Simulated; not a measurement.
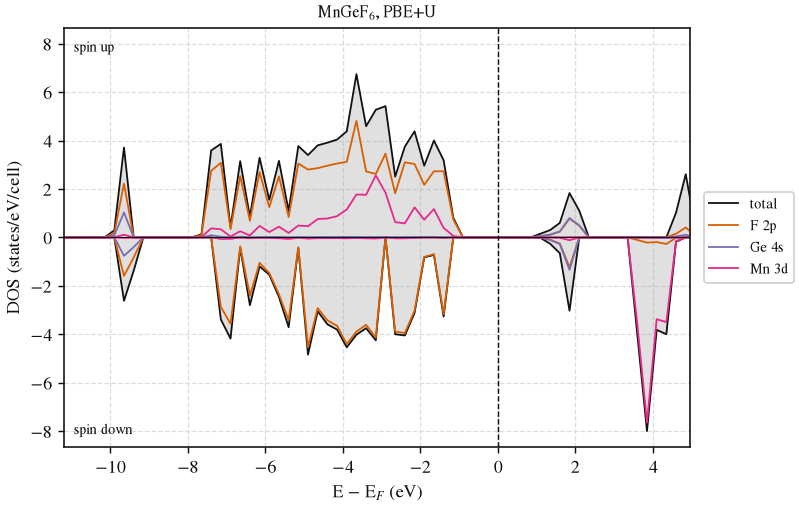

Describe the figure.

Density of states of MnGeF₆, space group P1 (No. 1), 8 atoms in the cell, a cell with substituted atoms. DFT with PBE, PAW plane waves, U = 3.46 eV, J = 0.51 eV on Mn d, spin-polarised, 4×4×4 k mesh, 420 eV cutoff. Energies are counted from the Fermi level. The partial curves are projected on Löwdin-orthogonalised atomic shells. Spin-down states are drawn negative.

There is a gap; over the k points computed it is 2.15 eV. By projected weight, the top eV of the valence band is F 2p (85 %) and Mn 3d (15 %); the bottom eV of the conduction band is Ge 4s (45 %) and F 2p (40 %). The upper group of valence states starts about 6.5 eV under the valence-band top (which lies at −1.2 eV on this axis), with a gap beneath it; it holds about 39 electrons a cell. The two spin channels differ: the cell has a net moment of 5.0 μB, with spin up in the majority.

The structure was built from a prototype or by substitution, so it need not be a known phase. The atoms aren't at rest in this cell (largest force 4.5 eV/Å), so the relaxed material can differ.

The run behind this (8 atoms in its input) took 58 s (wall time) on one thread (processor not recorded). The program was a development build.
